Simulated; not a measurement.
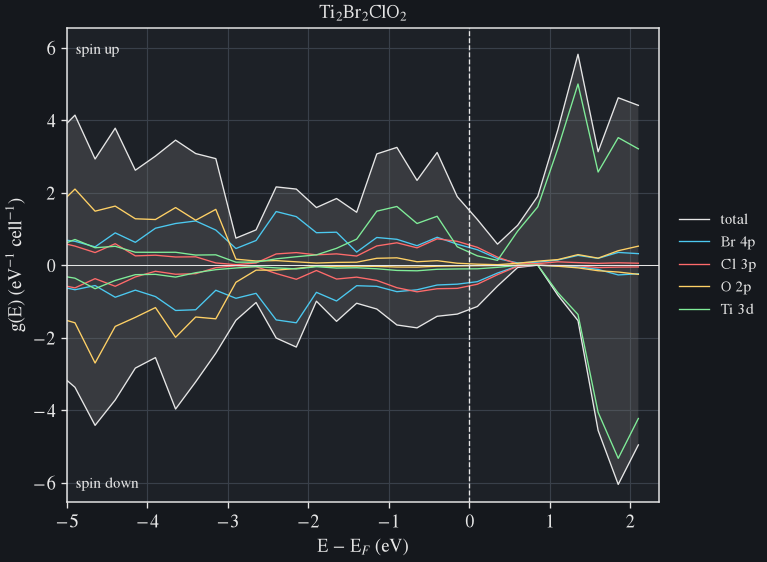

Density of states. Energies are counted from the Fermi level. The partial curves are projected on Löwdin-orthogonalised atomic shells. Spin-down states are drawn negative.

System: Ti2Br2ClO2 (defect cell), 7 atoms in the cell.

```yaml
crystal:
  lattice:
    - [3.93903, 0.04301, -0.06278]
    - [0.03961, 3.69146, 0.04560]
    - [-0.14139, 0.11153, 9.17579]
  atoms:
    - { symbol: Ti, position: [0.23582, 0.77338, 0.12429] }
    - { symbol: Ti, position: [0.71601, 0.24036, 0.90248] }
    - { symbol: O, position: [0.22134, 0.26148, 0.93975] }
    - { symbol: O, position: [0.77183, 0.73497, 0.06495] }
    - { symbol: Br, position: [0.28430, 0.21816, 0.34940] }
    - { symbol: Br, position: [0.80606, 0.79100, 0.67453] }
    - { symbol: Cl, position: [0.76045, 0.77310, 0.40147] }
```

Method: DFT with PBE, PAW plane waves, Ueff = 2.06 eV on Ti d, spin-polarised, 5×5×2 k mesh, 420 eV cutoff, Fermi-Dirac smearing of 0.1 eV.

Metal or insulator, and how many states lie at the Fermi level?

Answer. It is a metal. The density of states at the Fermi level isn't well fixed here: it changes fast, and within 0.3 eV it runs from 1.4 to 4 per eV and cell.

What carries the states at the Fermi level?

Answer. By projected weight, the states within 0.3 eV of the Fermi level are Cl 3p (40 %), Br 4p (35 %) and Ti 3d (20 %).

What do the unequal spin channels mean for the moment?

Answer. The two spin channels differ: the cell has a net moment of 2.0 μB, with spin up in the majority.

The atoms aren't at rest in this cell (largest force 4.0 eV/Å), so the relaxed material can differ.

Cost: the run behind this (7 atoms in its input) took 59 s on one thread (processor not recorded). The program was a development build.
